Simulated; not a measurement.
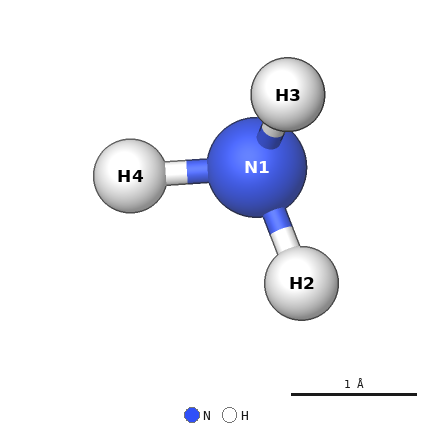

The atoms are numbered. Computed geometry: PBE0-D4/def2-TZVP optimisation.

What are the angles H2–N1–H3?

```json
{"angle": "H2–N1–H3", "degrees": "107.1"}
```

A run of the PBE0-D4/def2-TZVP relaxation behind this (4 atoms in its input) took 1.4 s on 4 threads of Arm Neoverse N1. The host was shared with other jobs. The program was a development build.
